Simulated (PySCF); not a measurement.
**C$_{4}$H$_{11}$OPSi$_{2}$: density, localisation and related maps**

```xyz
19

C    -3.2776    0.5364   -0.4460
C    -1.9268    0.5302    0.2522
O    -1.3472   -0.7435    0.1520
Si    0.1865   -1.1364   -0.1935
C     1.3089   -1.1460    1.3409
C     2.3875   -0.3703    1.3966
Si    2.8152    0.7609   -0.0602
P     1.1326    0.4316   -1.5038
H    -3.1468    0.3084   -1.5005
H    -3.9257   -0.2168   -0.0055
H    -3.7425    1.5133   -0.3458
H    -1.2620    1.2758   -0.2046
H    -2.0427    0.7739    1.3155
H     0.0104   -2.4564   -0.7861
H     1.0470   -1.7891    2.1729
H     3.0234   -0.3671    2.2735
H     2.8156    2.1672    0.3611
H     4.1209    0.4058   -0.6261
H     1.8138   -0.4687   -2.2936
```

Geometry: GFN2-xTB.

These are results of PySCF, PBE0/pcSseg-1, SCF density, gas phase, non-relativistic, not measurements.

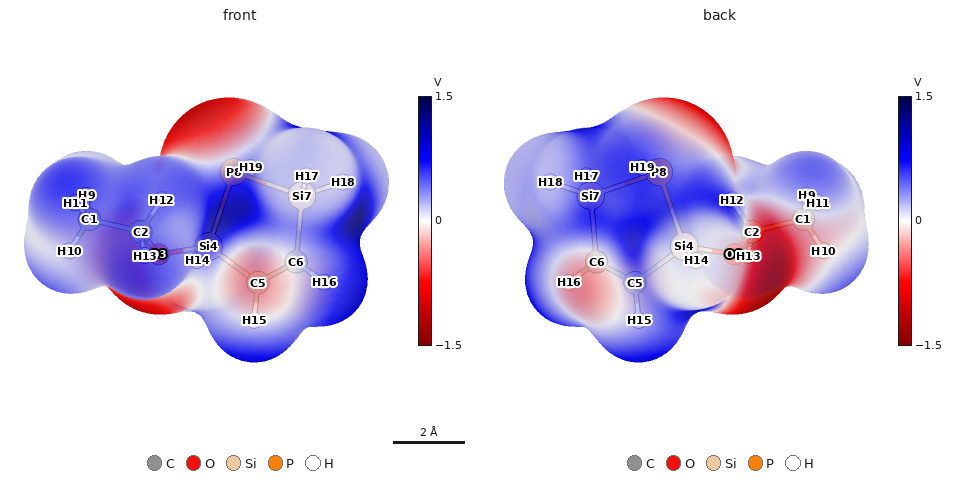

Figure 1. The electrostatic potential painted on the density surface at 0.002 e/bohr³, seen from the front and from behind; the colour scale runs from red (negative) to blue (positive).

> Where is the surface potential most negative and most positive?

The most negative region (about −1.3 V) lies over O3, the most positive (about +1.2 V) over Si7. O3 is a likely acceptor of a hydrogen bond.

> How polar is the molecule by this calculation?

Its dipole moment is 1.22 D.

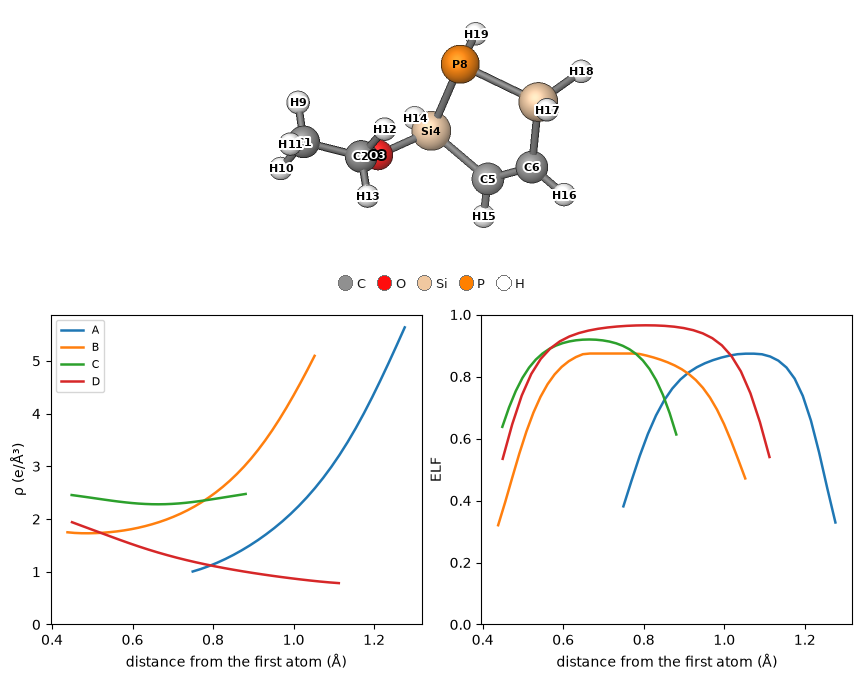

Figure 2. Electron density and electron localisation function along straight lines between neighbouring atoms. The curves leave out the atomic cores. The structure is drawn too.

> Which curve belongs to which contact (C–C, C–O, C–Si and Si–O)? The first atom named is at distance zero.

Curve A: Si–O (1.62 Å): the density is about 1.2 e/Å³ at the midpoint; the ELF peaks at about 0.85 between the atoms: a polar covalent bond. Curve B: C–O (1.40 Å): the density is about 2 e/Å³ at the midpoint, with its minimum of 1.7 e/Å³ about 0.5 Å from C; the ELF peaks at about 0.85 between the atoms (a polar covalent bond). Curve C: C–C (1.33 Å): the density is about 2.3 e/Å³ at the midpoint; the ELF peaks at about 0.90 between the atoms (a short, multiple covalent bond). Curve D: C–Si (1.89 Å): ρ is about 0.92 e/Å³ halfway; the ELF peaks at about 0.95 between the atoms, as expected for localised, covalent bonding.

Time and hardware: the PBE0/pcSseg-1 NMR shielding run behind this (19 atoms in its input) needed 2.9 min of wall time on one thread of Intel Xeon at 2.5 GHz, with a peak memory of 1 GiB. The host was shared, so the time is rough.
